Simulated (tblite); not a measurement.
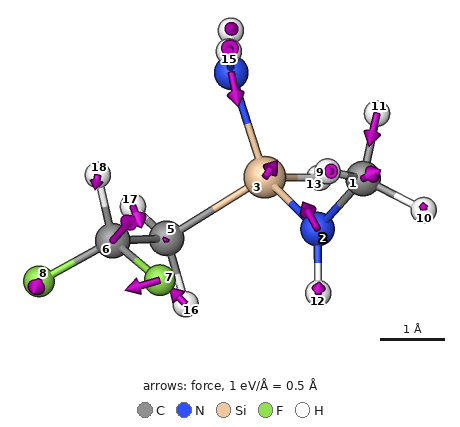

Starting geometry of C3H10F2N2Si with the computed forces as purple arrows. A ball-and-stick model, seen at a tilt.

Theory: tblite, GFN2-xTB geometry optimisation, gas phase. 

Is this structure relaxed? If not, where do the atoms go?

Answer. It isn't relaxed: the largest force vector, on a C atom, is 1.78 eV/Å. The final displacements have little in common with the starting forces (cosine between the two patterns 0.22). The energy falls by 14.2 kcal/mol in 92 geometry steps. The atom that moves furthest after the best rigid fit is an H atom (0.89 Å). By element the largest moves are H 0.89 Å, F 0.55 Å, N 0.53 Å, C 0.25 Å, Si 0.12 Å. Near-neighbour distances that change, for instance: C–H 1.125 → 1.087 Å, N–Si 1.751 → 1.727 Å, C–C 1.523 → 1.500 Å, C–Si 1.882 → 1.901 Å. Bond angles that change, for instance: N–Si–N 117.7° → 106.8°, H–N–H 119.6° → 109.7°, F–C–F 113.1° → 104.9°. Groups turn about C–N by about 35°.

Time and hardware: the GFN2-xTB geometry optimisation behind this (18 atoms in its input) took 1.1 s of wall time on one thread of Arm Neoverse N1, with a peak memory of 0.18 GiB. The host was shared with other jobs.
